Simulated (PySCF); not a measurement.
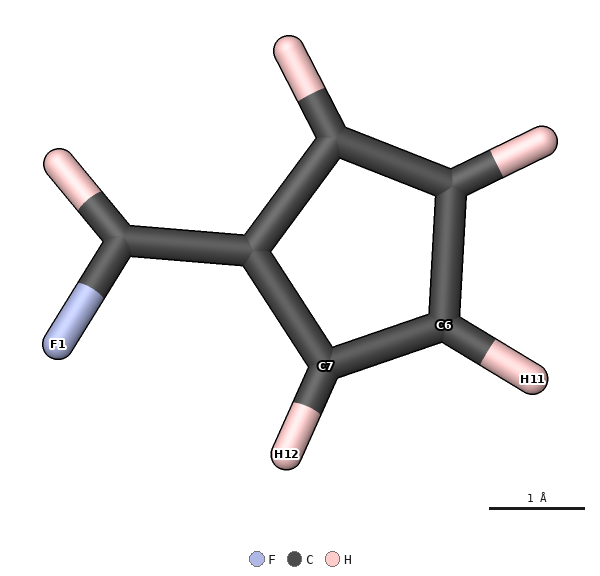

*The structure as given in the input (stick view, seen on its broad side; atoms are numbered from 1 in the order of the input).*

Bond lengths as drawn: C–C 1.35 to 1.48 Å, C–F 1.34 Å and C–H 1.06 to 1.10 Å.

NMR shielding calculation of C6H5F

System: C6H5F, SMILES FC=C1C=CC=C1.
Method: GIAO PBE0/pcSseg-1 NMR shielding, non-relativistic, gas phase (PySCF 2.14.0).

The geometry comes from this level: GFN2-xTB, MD frame at 1000 fs, 600 K. It belongs to a series of runs on one base structure; here: MD frame at 1000 fs, 600 K. Figures and captions count atoms from 1; the log counts them from 0 in places.

Input file:
```
{"job": {"kind": "nmr", "xc": "PBE0", "basis": "pcSseg-1", "pop": false}, "charge": 0, "multiplicity": 1}
F     -3.161500     0.713200     2.081600
C     -1.836400     0.505000     2.088000
C     -1.273000    -0.092200     0.969700
C      0.082900    -0.663900     0.996300
C      0.300300    -1.112700    -0.254600
C     -0.924100    -0.869900    -1.051800
C     -1.922200    -0.378300    -0.290400
H     -1.367500     0.977000     2.938200
H      0.669600    -0.446700     1.848600
H      1.083600    -1.701900    -0.672300
H     -0.997900    -1.344800    -2.040400
H     -2.965000    -0.243600    -0.432200
```

The first line tells a small driver script what to run in PySCF; the rest is the geometry in Å.

Machine: 1 CPU thread, shared host.

Launched with:
```bash
OMP_NUM_THREADS=1 python <driver script> task.json out
```

The program's output:
```
coarse grid: 10704 points
cycle   1  E = -330.8648081202  dE =  1.206e+00  |g| = 5.887e-01  |ddm| = 3.324e+00
cycle   2  E = -330.6602887509  dE =  2.045e-01  |g| = 1.078e+00  |ddm| = 1.398e+00
cycle   3  E = -330.9417888934  dE = -2.815e-01  |g| = 1.775e-01  |ddm| = 1.017e+00
cycle   4  E = -330.9483438359  dE = -6.555e-03  |g| = 7.587e-02  |ddm| = 2.386e-01
cycle   5  E = -330.9496729564  dE = -1.329e-03  |g| = 1.956e-02  |ddm| = 7.574e-02
cycle   6  E = -330.9497593854  dE = -8.643e-05  |g| = 4.753e-03  |ddm| = 1.700e-02
cycle   7  E = -330.9497639640  dE = -4.579e-06  |g| = 2.334e-03  |ddm| = 5.665e-03
final grid: 105712 points
cycle   8  E = -330.9981589797  dE = -3.235e-05  |g| = 5.603e-03  |ddm| = 3.116e-02
cycle   9  E = -330.9981569493  dE =  2.030e-06  |g| = 6.540e-03  |ddm| = 1.094e-02
cycle  10  E = -330.9981667421  dE = -9.793e-06  |g| = 1.351e-03  |ddm| = 5.948e-03
cycle  11  E = -330.9981671379  dE = -3.958e-07  |g| = 2.860e-04  |ddm| = 1.494e-03
cycle  12  E = -330.9981671510  dE = -1.301e-08  |g| = 1.951e-04  |ddm| = 4.247e-04
cycle  13  E = -330.9981671609  dE = -9.977e-09  |g| = 2.919e-05  |ddm| = 1.877e-04
cycle  14  E = -330.9981671611  dE = -1.506e-10  |g| = 1.485e-05  |ddm| = 3.958e-05
```

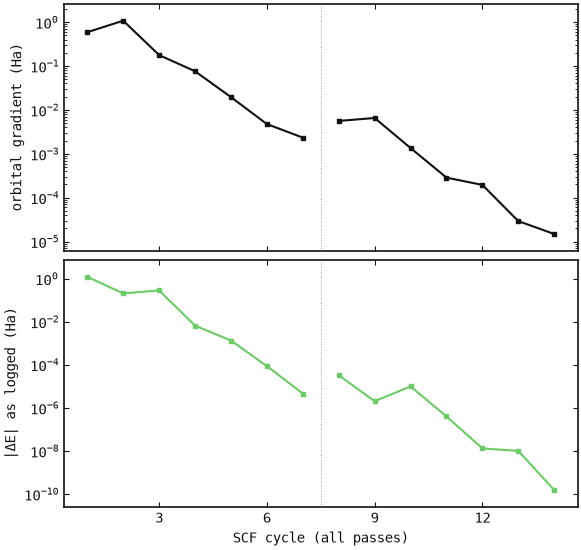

*Convergence of the self-consistent field: orbital gradient and size of the energy change against the SCF cycle. The dotted line marks the change from a coarse to the final integration grid.*

The first 7 cycles use a coarse grid, the final grid takes over at cycle 8, and the field converges after 14 cycles in all.

```
converged SCF energy = -330.9981671611

GIAO shielding tensors (ppm)
atom      isotropic    diamagn.    paramagn.     s11        s22        s33       span
  0 F      244.814     468.908    -224.095    125.265    206.451    402.725    277.460
  1 C       13.402     246.948    -233.547    -69.393     33.872     75.726    145.120
  2 C       34.351     261.978    -227.628    -54.027     34.035    123.045    177.073
  3 C       61.454     251.534    -190.080    -30.937     53.784    161.515    192.452
  4 C       48.832     250.313    -201.481    -41.513     39.712    148.297    189.810
  5 C       44.696     249.978    -205.283    -42.614     37.092    139.608    182.222
  6 C       63.774     249.462    -185.688    -36.830     59.419    168.733    205.563
  7 H       23.783      29.054      -5.270     20.942     23.561     26.846      5.904
  8 H       25.601      33.182      -7.581     23.814     25.812     27.178      3.364
  9 H       25.197      31.200      -6.002     23.890     24.813     26.889      2.999
 10 H       24.806      29.171      -4.365     22.960     24.710     26.748      3.787
 11 H       24.509      31.662      -7.153     22.267     24.244     27.015      4.748
```

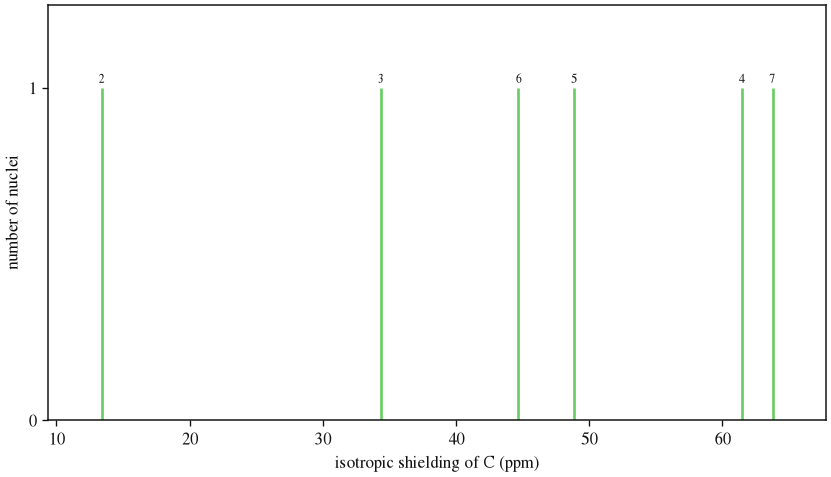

*Isotropic shieldings of the carbon nuclei in this fixed geometry, labelled by atom number; shielding grows to the right, so chemical shift grows to the left.*

The least shielded is C2 (13.4 ppm), the most shielded C7 (63.8 ppm).

Summary:

```tsv
quantity	value
outcome	converged
total energy	−330.998167 hartree
HOMO	−6.60 eV
LUMO	−2.09 eV
dipole moment	1.12 D
isotropic shielding, F	244.8 ppm
isotropic shielding, C	13.4 to 63.8 ppm
isotropic shielding, H	23.8 to 25.6 ppm
wall time	33 s
peak memory	0.77 GiB
```

Hardware used: one thread of Intel Xeon at 2.5 GHz. The machine was shared with other jobs.
